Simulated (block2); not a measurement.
# BH3F− (SMILES [BH3-]F): a chain of runs

Wanted: a series of 12 runs (DMRG/STO-3G) of BFH3. The setting varied is the bond dimension. 

Program for the calculation: block2 0.5.4.

2 further runs of the same task are left out: 2 set aside as unsound or not needed.

## 1. The structure to begin with

The species is BH3F− (5 atoms), meant as a singlet with charge -1. SMILES: `[BH3-]F`. The shape is that of a GFN2-xTB optimisation.

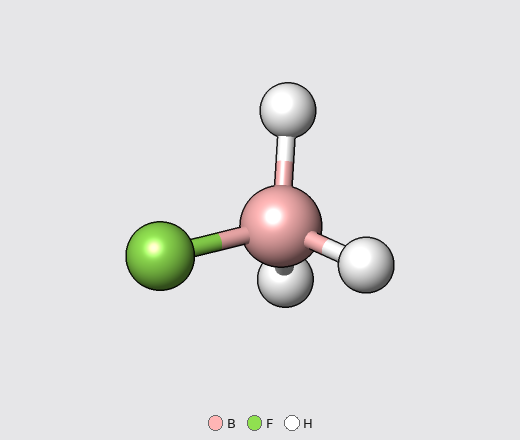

The structure, seen from a chosen angle (boron pink, fluorine green, hydrogen white).

## 2. A single-point energy at DMRG/STO-3G (start occupation bias 0.1) (run 2)

Contents of integrals.py:

```python
from pyscf import ao2mo, gto, mcscf, mp, scf
from pyscf.tools import fcidump

geom = """
B
F 1 1.446993
H 1 1.22729 2 108.36574
H 1 1.227822 3 110.65626 2 118.68033
H 1 1.228178 3 110.52556 4 122.71396
"""
mol = gto.M(
    atom=geom,
    basis="sto-3g",
    charge=-1,
    verbose=3,
    max_memory=2000,
)
print("nao = %d" % (mol.nao))
mf = scf.RHF(mol)
mf.conv_tol = 1e-10
mf.max_cycle = 200
mf.kernel()
if not mf.converged:
    mf = mf.newton().run(mf.mo_coeff, mf.mo_occ)
print(f"E(HF) = {mf.e_tot:.10f}")
occ_no, mo = mcscf.addons.make_natural_orbitals(mp.MP2(mf, frozen=2).run())
mf.mo_coeff = mo
cas = mcscf.CASCI(mf, 11, 14)
h1, ecore = cas.get_h1eff()
fcidump.from_integrals("FCIDUMP", h1, cas.get_h2eff(), 11, 14, nuc=ecore, ms=0)
```

Contents of block.conf:

```
sym c1
orbitals FCIDUMP
nelec 14
spin 0
irrep 1
occ 2 2 2 2 2 2 2 0 0 0 0
cbias 0.1
schedule
0 5 1E-09 1E-04
3 10 1E-09 1E-05
7 10 1E-10 0.0
end
maxiter 13
sweep_tol 1E-06
fiedler
mem 1g
num_thrds 1
prefix ./tmp
outputlevel 2
```

The run is started by

```
$ python integrals.py && block2main block.conf
```

Log:

```text
$ python integrals.py
nao = 13
converged SCF energy = -124.045737773329
E(HF) = -124.0457377733
E(RMP2) = -124.100034709309  E_corr = -0.0542969359793883
E(SCS-RMP2) = -124.107608249499  E_corr = -0.0618704761697759

$ block2main block.conf

[... 106 lines left out ...]
 --> Site =    7-   8 .. Mmps =    5 Ndav =   4 E =   -124.0872895951 Error = 3.48e-05 FLOPS = 7.97e+07 Tdav = 0.00 T = 0.00
[... 57 lines left out ...]
 <-- Site =    1-   2 .. Mmps =   10 Ndav =   5 E =   -124.1101564557 Error = 1.51e-06 FLOPS = 1.91e+08 Tdav = 0.00 T = 0.00
[... 52 lines left out ...]
 --> Site =    4-   5 .. Mmps =   10 Ndav =   5 E =   -124.1102233029 Error = 1.65e-05 FLOPS = 2.87e+08 Tdav = 0.00 T = 0.01
 --> Site =    5-   6 .. Mmps =   10 Ndav =   6 E =   -124.1102496545 Error = 3.46e-05 FLOPS = 3.98e+08 Tdav = 0.00 T = 0.01
 --> Site =    6-   7 .. Mmps =   10 Ndav =   5 E =   -124.1101747147 Error = 1.55e-06 FLOPS = 3.29e+08 Tdav = 0.00 T = 0.01
 --> Site =    7-   8 .. Mmps =   10 Ndav =   4 E =   -124.1101688235 Error = 7.90e-09 FLOPS = 2.56e+08 Tdav = 0.00 T = 0.00
 --> Site =    8-   9 .. Mmps =    8 Ndav =   4 E =   -124.1101708333 Error = 8.79e-17 FLOPS = 1.45e+08 Tdav = 0.00 T = 0.00
 --> Site =    9-  10 .. Mmps =    3 Ndav =   1 E =   -124.1101708333 Error = 1.99e-16 FLOPS = 3.72e+07 Tdav = 0.00 T = 0.00
[... 8 lines left out ...]
Final canonical form =  LLLLLLLLLLC 9
DMRG Energy = -124.113188181859755
```

Wall time 1.6 s (1 thread of Arm Neoverse V2, shared host); peak memory 0.17 GiB.

## 3. A single-point energy at DMRG/STO-3G (start occupation bias 0.1) (run 3)

Contents of make_fcidump.py:

```python
from pyscf import ao2mo, gto, mcscf, mp, scf
from pyscf.tools import fcidump

mol = gto.M(atom="""
B
F 1 1.446993
H 1 1.22729 2 108.36574
H 1 1.227822 3 110.65626 2 118.68033
H 1 1.228178 3 110.52556 4 122.71396
""", basis="sto-3g", charge=-1, verbose=3)
print("basis functions         : %d" % (mol.nao))
mf = scf.RHF(mol)
mf.conv_tol = 1e-10
mf.max_cycle = 200
mf.kernel()
if not mf.converged:
    mf = mf.newton().run(mf.mo_coeff, mf.mo_occ)
print("E(HF)                   : %.10f" % (mf.e_tot))
# rotate to MP2 natural orbitals
occ_no, mo = mcscf.addons.make_natural_orbitals(mp.MP2(mf, frozen=2).run())
mf.mo_coeff = mo
# FCIDUMP for the DMRG program
cas = mcscf.CASCI(mf, 11, 14)
h1, ecore = cas.get_h1eff()
fcidump.from_integrals("FCIDUMP", h1, cas.get_h2eff(), 11, 14, nuc=ecore, ms=0)
```

Contents of input.conf:

```
sym c1
orbitals FCIDUMP
nelec 14
spin 0
irrep 1
occ 2 2 2 2 2 2 2 0 0 0 0
cbias 0.1
schedule
0 10 1E-09 1E-04
3 20 1E-09 1E-05
7 20 1E-10 0.0
end
maxiter 13
sweep_tol 1E-06
fiedler
mem 1g
num_thrds 1
prefix ./tmp
outputlevel 2
```

The run is started by

```
$ python make_fcidump.py && block2main input.conf
```

Log:

```text
$ python make_fcidump.py
basis functions         : 13
converged SCF energy = -124.045737773329
E(HF)                   : -124.0457377733
E(RMP2) = -124.100034709309  E_corr = -0.0542969359793883
E(SCS-RMP2) = -124.107608249499  E_corr = -0.0618704761697759

$ block2main input.conf

[... 106 lines left out ...]
 --> Site =    7-   8 .. Mmps =   10 Ndav =   5 E =   -124.1088447965 Error = 2.12e-05 FLOPS = 2.03e+08 Tdav = 0.00 T = 0.00
[... 57 lines left out ...]
 <-- Site =    1-   2 .. Mmps =   20 Ndav =   4 E =   -124.1204224014 Error = 2.02e-08 FLOPS = 4.29e+08 Tdav = 0.00 T = 0.00
[... 52 lines left out ...]
 --> Site =    4-   5 .. Mmps =   20 Ndav =   6 E =   -124.1205317425 Error = 2.39e-05 FLOPS = 1.46e+09 Tdav = 0.01 T = 0.01
 --> Site =    5-   6 .. Mmps =   20 Ndav =   6 E =   -124.1205116427 Error = 1.49e-05 FLOPS = 1.40e+09 Tdav = 0.01 T = 0.02
 --> Site =    6-   7 .. Mmps =   20 Ndav =   6 E =   -124.1204677297 Error = 5.28e-07 FLOPS = 1.30e+09 Tdav = 0.00 T = 0.01
 --> Site =    7-   8 .. Mmps =   18 Ndav =   4 E =   -124.1204652433 Error = 2.47e-16 FLOPS = 7.25e+08 Tdav = 0.00 T = 0.01
 --> Site =    8-   9 .. Mmps =    9 Ndav =   1 E =   -124.1204652433 Error = 2.24e-16 FLOPS = 2.50e+08 Tdav = 0.00 T = 0.00
 --> Site =    9-  10 .. Mmps =    3 Ndav =   1 E =   -124.1204652433 Error = 1.11e-16 FLOPS = 4.67e+07 Tdav = 0.00 T = 0.00
[... 8 lines left out ...]
Final canonical form =  LLLLLLLLLLC 9
DMRG Energy = -124.120645091132531
```

Wall time 1.9 s (1 thread of Arm Neoverse V2, shared host); peak memory 0.17 GiB.

Runs 4 to 11 aren't shown in full; the table further down has their settings and results.

## 4. The distorted shape: a single-point energy at DMRG/STO-3G (start occupation bias 0.2) (run 12)

Contents of prepare.py:

```python
from pyscf import ao2mo, gto, mcscf, mp, scf
from pyscf.tools import fcidump

mol = gto.M(atom="""
B     -0.119424    -0.127679     0.014071
F      0.771876    -0.874869     0.874931
H     -1.151014     0.107251     0.636061
H     -0.358234    -0.808249    -0.979579
H      0.522090     1.075700    -0.353640
""", basis="sto-3g", charge=-1, spin=0, verbose=3)
print("nao = %d" % (mol.nao))
mf = scf.RHF(mol)
mf.conv_tol = 1e-10
mf.max_cycle = 200
mf.kernel()
if not mf.converged:
    mf = mf.newton().run(mf.mo_coeff, mf.mo_occ)
print(f"E(HF) = {mf.e_tot:.10f}")
occ_no, mo = mcscf.addons.make_natural_orbitals(mp.MP2(mf, frozen=2).run())
mf.mo_coeff = mo
cas = mcscf.CASCI(mf, 11, 14)
h1, ecore = cas.get_h1eff()
fcidump.from_integrals("FCIDUMP", h1, cas.get_h2eff(), 11, 14, nuc=ecore, ms=0)
```

Contents of dmrg.conf:

```
sym c1
orbitals FCIDUMP
nelec 14
spin 0
irrep 1
occ 2 2 2 2 2 2 2 0 0 0 0
cbias 0.2
schedule
0 25 1E-09 1E-04
3 50 1E-09 1E-05
7 50 1E-10 0.0
end
maxiter 13
sweep_tol 1E-06
fiedler
mem 2g
num_thrds 1
prefix ./tmp
outputlevel 2
onepdm
```

The run is started by

```
$ python prepare.py && block2main dmrg.conf
```

Log:

```text
$ python prepare.py
nao = 13
converged SCF energy = -124.026342156687
E(HF) = -124.0263421567
E(RMP2) = -124.0845964855  E_corr = -0.0582543288127959
E(SCS-RMP2) = -124.092511054992  E_corr = -0.0661688983054299

$ block2main dmrg.conf

[... 124 lines left out ...]
 <-- Site =    4-   5 .. Mmps =   50 Ndav =   7 E =   -124.1082140991 Error = 8.02e-06 FLOPS = 2.43e+09 Tdav = 0.02 T = 0.05
[... 73 lines left out ...]
 <-- Site =    6-   7 .. Mmps =   50 Ndav =   5 E =   -124.1083557525 Error = 2.80e-08 FLOPS = 2.22e+09 Tdav = 0.01 T = 0.02
[... 88 lines left out ...]
 --> Site =    4-   5 .. Nterms =           13 Error =  0.000000000000/ 0.000000000000 FLOPS = 2.09e+09 Tmult = 0.00 T = 0.00
 --> Site =    5-   6 .. Nterms =           11 Error =  0.000000000000/ 0.000000000000 FLOPS = 1.78e+09 Tmult = 0.00 T = 0.00
 --> Site =    6-   7 .. Nterms =            9 Error =  0.000000000000/ 0.000000000000 FLOPS = 1.10e+09 Tmult = 0.00 T = 0.00
 --> Site =    7-   8 .. Nterms =            7 Error =  0.000000000000/ 0.000000000000 FLOPS = 4.97e+08 Tmult = 0.00 T = 0.00
 --> Site =    8-   9 .. Nterms =            5 Error =  0.000000000000/ 0.000000000000 FLOPS = 1.59e+08 Tmult = 0.00 T = 0.00
 --> Site =    9-  10 .. Nterms =            4 Error =  0.000000000000/ 0.000000000000 FLOPS = 4.11e+07 Tmult = 0.00 T = 0.00
[... 7 lines left out ...]
NPDM Sorting | Nsites =    11 | Nmaxops =  2 | DotSite = 2 | SymbolFree = T | Compressed = T | LowMem = F | Mem = 968 B
 Site =     0 ..  T = 0.000
 Site =     1 ..  T = 0.000
 Site =     2 ..  T = 0.000
 Site =     3 ..  T = 0.000
 Site =     4 ..  T = 0.000
 Site =     5 ..  T = 0.000
 Site =     6 ..  T = 0.000
 Site =     7 ..  T = 0.000
 Site =     8 ..  T = 0.000
 Site =     9 ..  T = 0.000
Ttotal =      0.000

DMRG OCC =   2.000 1.997 1.996 1.984 1.978 1.974 1.968 0.034 0.026 0.021 0.021
```

It took 2.9 s on 1 thread of Arm Neoverse V2, shared host; peak memory 0.17 GiB.

Run 13 isn't shown in full; the table further down has it.

## 5. The distorted shape: the energy at DMRG/STO-3G (start occupation bias 0.2) (run 14)

prepare.py: that of step 4 with these lines changed.

```diff
@@ -3,3 +3,3 @@
 
-mol = gto.M(atom="""
+geom = """
 B     -0.119424    -0.127679     0.014071
@@ -9,4 +9,11 @@
 H      0.522090     1.075700    -0.353640
-""", basis="sto-3g", charge=-1, spin=0, verbose=3)
-print("nao = %d" % (mol.nao))
+"""
+mol = gto.M(
+    atom=geom,
+    basis="sto-3g",
+    charge=-1,
+    verbose=4,
+    max_memory=2000,
+)
+print("nao: %d" % (mol.nao))
 mf = scf.RHF(mol)
@@ -17,3 +24,3 @@
     mf = mf.newton().run(mf.mo_coeff, mf.mo_occ)
-print(f"E(HF) = {mf.e_tot:.10f}")
+print(f"E(HF): {mf.e_tot:.10f}")
 occ_no, mo = mcscf.addons.make_natural_orbitals(mp.MP2(mf, frozen=2).run())
```

dmrg.conf: that of step 4 with these lines changed.

```diff
@@ -8,5 +8,5 @@
 schedule
-0 25 1E-09 1E-04
-3 50 1E-09 1E-05
-7 50 1E-10 0.0
+0 50 1E-09 1E-04
+3 100 1E-09 1E-05
+7 100 1E-10 0.0
 end
```

The run is started by

```
$ python prepare.py && block2main dmrg.conf
```

Log:

```text
$ python prepare.py

[... 181 lines left out ...]
 --> Site =    7-   8 .. Mmps =   50 Ndav =   3 E =   -124.1083368869 Error = 4.60e-08 FLOPS = 1.33e+09 Tdav = 0.00 T = 0.01
[... 58 lines left out ...]
 <-- Site =    0-   1 .. Mmps =   12 Ndav =   1 E =   -124.1084536582 Error = 2.82e-16 FLOPS = 8.31e+08 Tdav = 0.00 T = 0.00
[... 82 lines left out ...]
 --> Site =    4-   5 .. Nterms =           13 Error =  0.000000000000/ 0.000000000000 FLOPS = 3.48e+09 Tmult = 0.00 T = 0.01
 --> Site =    5-   6 .. Nterms =           11 Error =  0.000000000000/ 0.000000000000 FLOPS = 2.99e+09 Tmult = 0.00 T = 0.01
 --> Site =    6-   7 .. Nterms =            9 Error =  0.000000000000/ 0.000000000000 FLOPS = 2.17e+09 Tmult = 0.00 T = 0.00
 --> Site =    7-   8 .. Nterms =            7 Error =  0.000000000000/ 0.000000000000 FLOPS = 1.25e+09 Tmult = 0.00 T = 0.00
 --> Site =    8-   9 .. Nterms =            5 Error =  0.000000000000/ 0.000000000000 FLOPS = 5.37e+08 Tmult = 0.00 T = 0.00
 --> Site =    9-  10 .. Nterms =            4 Error =  0.000000000000/ 0.000000000000 FLOPS = 1.64e+08 Tmult = 0.00 T = 0.00
[... 7 lines left out ...]
NPDM Sorting | Nsites =    11 | Nmaxops =  2 | DotSite = 2 | SymbolFree = T | Compressed = T | LowMem = F | Mem = 968 B
 Site =     0 ..  T = 0.000
 Site =     1 ..  T = 0.000
 Site =     2 ..  T = 0.000
 Site =     3 ..  T = 0.000
 Site =     4 ..  T = 0.000
 Site =     5 ..  T = 0.000
 Site =     6 ..  T = 0.000
 Site =     7 ..  T = 0.000
 Site =     8 ..  T = 0.000
 Site =     9 ..  T = 0.000
Ttotal =      0.000

DMRG OCC =   2.000 1.997 1.996 1.984 1.978 1.974 1.968 0.034 0.026 0.021 0.021
```

Wall time 4.5 s (1 thread of Arm Neoverse V2, shared host); peak memory 0.19 GiB.

## 6. All runs side by side

| run | level | bond dimension | bond dims | partner | energy (Eh) | wall time |
| --- | --- | --- | --- | --- | --- | --- |
| 2 | DMRG/STO-3G (start occupation bias 0.1) | 10 | (5, 10) | base | -124.113188 | 1.6 s |
| 3 | DMRG/STO-3G (start occupation bias 0.1) | 20 | (10, 20) | base | -124.120645 | 1.9 s |
| 4 | DMRG/STO-3G (start occupation bias 0.1) | 35 | (17, 35) | base | -124.121645 | 2.1 s |
| 5 | DMRG/STO-3G (start occupation bias 0.1) | 50 | (25, 50) | base | -124.121774 | 2.6 s |
| 6 | DMRG/STO-3G (start occupation bias 0.1) | 75 | (37, 75) | base | -124.121807 | 3.2 s |
| 7 | DMRG/STO-3G (start occupation bias 0.1) | 100 | (50, 100) | base | -124.121815 | 4.2 s |
| 9 | DMRG/STO-3G (start occupation bias 0.2) | 10 | (5, 10) | B1–H5 1.41 Å | -124.103221 | 1.7 s |
| 10 | DMRG/STO-3G (start occupation bias 0.2) | 20 | (10, 20) | B1–H5 1.41 Å | -124.106790 | 1.9 s |
| 11 | DMRG/STO-3G (start occupation bias 0.2) | 35 | (17, 35) | B1–H5 1.41 Å | -124.108287 | 2.4 s |
| 12 | DMRG/STO-3G (start occupation bias 0.2) | 50 | (25, 50) | B1–H5 1.41 Å | -124.108414 | 2.9 s |
| 13 | DMRG/STO-3G (start occupation bias 0.2) | 75 | (37, 75) | B1–H5 1.41 Å | -124.108452 | 3.3 s |
| 14 | DMRG/STO-3G (start occupation bias 0.2) | 100 | (50, 100) | B1–H5 1.41 Å | -124.108459 | 4.5 s |

Convergence of the total energy of singlet BH3F− with the bond dimension, against the last point:

| bond dimension | from the last (mEh) | wall time |
| --- | --- | --- |
| 10 | +8.627 | 1.6 s |
| 20 | +1.170 | 1.9 s |
| 35 | +0.170 | 2.1 s |
| 50 | +0.041 | 2.6 s |
| 75 | +0.008 | 3.2 s |
| 100 | +0.000 | 4.2 s |

## 7. Summary of results

| quantity | value |
| --- | --- |
| distorted shape, run 14: total energy | -124.10846 Eh |

What this shows: For the total energy of singlet BH3F− to stay within 5 mEh of the last point, 20 is the first point of the series from which all later ones do (1.9 s against 4.2 s). For the total energy of singlet BH3F− to stay within 1 mEh of the last point, 35 is the first point of the series from which all later ones do (2.1 s against 4.2 s). In runs 2, 3, 4, 5, 6, 7, 9, 10 and more the basis is minimal, so the values are rough. All runs together took 33 s, the longest 4.5 s.
